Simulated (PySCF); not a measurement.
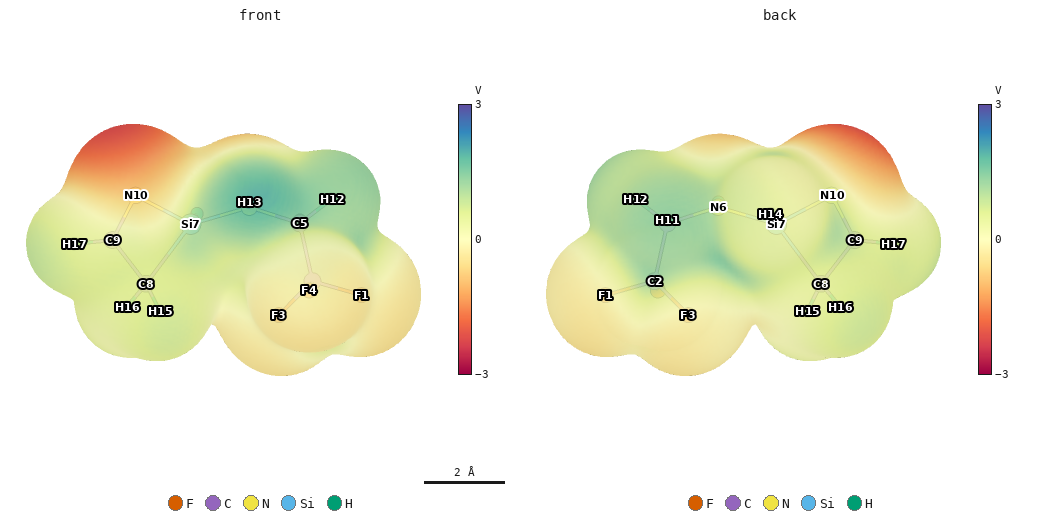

*C₄H₇F₃N₂Si. The electrostatic potential painted on the density surface at 0.002 e/bohr³, seen from the front and from behind; red is negative and blue positive.*

Geometry: GFN2-xTB.

The calculation used PySCF 2.14.0, PBE0/pcSseg-1, SCF density, gas phase, non-relativistic.

Input file:

```
{"job": {"kind": "nmr", "xc": "PBE0", "basis": "pcSseg-1"}, "charge": 0, "multiplicity": 1}
F      3.570101    -0.315815     0.776500
C      2.276154     0.034864     0.752123
F      1.605399    -0.915049     1.419263
F      2.165703     1.158386     1.476106
C      1.751629     0.218662    -0.673419
N      0.406733     0.693013    -0.698601
Si    -0.942542    -0.336108    -0.414413
C     -1.839419    -0.566526     1.281777
C     -2.875583     0.251831     0.584662
N     -2.470104     0.575775    -0.582134
H      1.801195    -0.756903    -1.160700
H      2.429996     0.911709    -1.181688
H      0.324249     1.663200    -0.434654
H     -0.752432    -1.534003    -1.216078
H     -1.432651    -0.071027     2.161430
H     -2.184683    -1.553859     1.578715
H     -3.840744     0.553880     0.970662
```

Launched as:

```sh
OMP_NUM_THREADS=1 python probes_run.py task.json out
```

Q: Which sites attract a positive test charge, and which a negative one?

A: A positive charge is drawn to the negative regions and a negative charge to the positive ones. The most negative region (about −2.1 V) lies over N10, the most positive (about +1.9 V) over H13. N10 is a likely acceptor of a hydrogen bond.

Timing: the PBE0/pcSseg-1 NMR shielding run behind this (17 atoms in its input) took 54 s (wall time) on one thread of Arm Neoverse V1, with a peak memory of 0.94 GiB. The host was shared with other jobs.
